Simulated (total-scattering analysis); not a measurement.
# Neighbours and bond angles in disordered BeF₂

Disordered BeF₂ at 1100 K, in a periodic box of 72 atoms; ab initio molecular dynamics, DFT, PBE, Gaussian and plane waves, DZVP-MOLOPT-SR basis, GTH potentials, 400 Ry, CSVR thermostat, no spin, fixed volume, run in CP2K. The density is 1.95 g/cm³. All curves are averages over 0.7 ps. That is long enough for bond lengths and angles, too short for slow changes of the network. How it was made: a classical melt of SiO2 with the elements renamed and the cell rescaled, then run at 1630 K with the same functional and set to 1100 K at once.

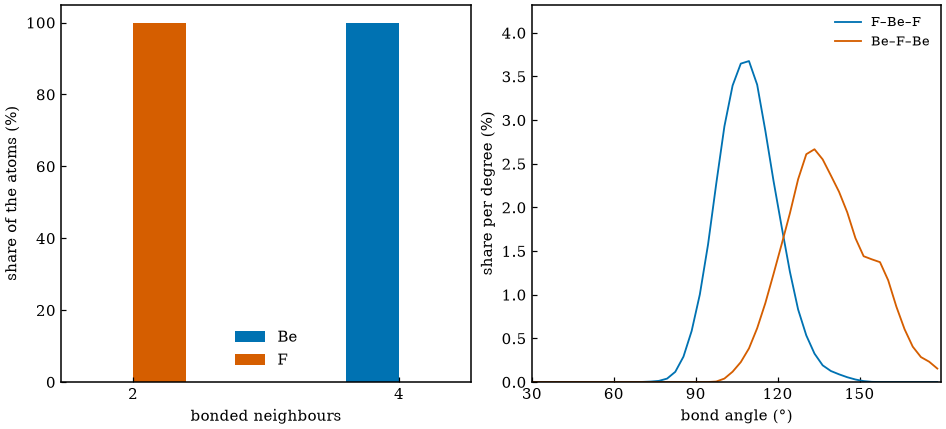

Two atoms count as bonded up to 2.26 Å for Be–F, the first minimum of their pair function; no other pairs are counted. All Be atoms have four neighbours. All F atoms have two neighbours. The F–Be–F angle is most often about 109°, near the 109.5° in a regular tetrahedron. The Be–F–Be angle is most often about 132°.

Values given without a source come from calculations.

Run time: 40 min on 8 MPI ranks of Arm Neoverse V2, shared host (CP2K, dynamics, PBE, BeF2, 72 atoms, basis DZVP).
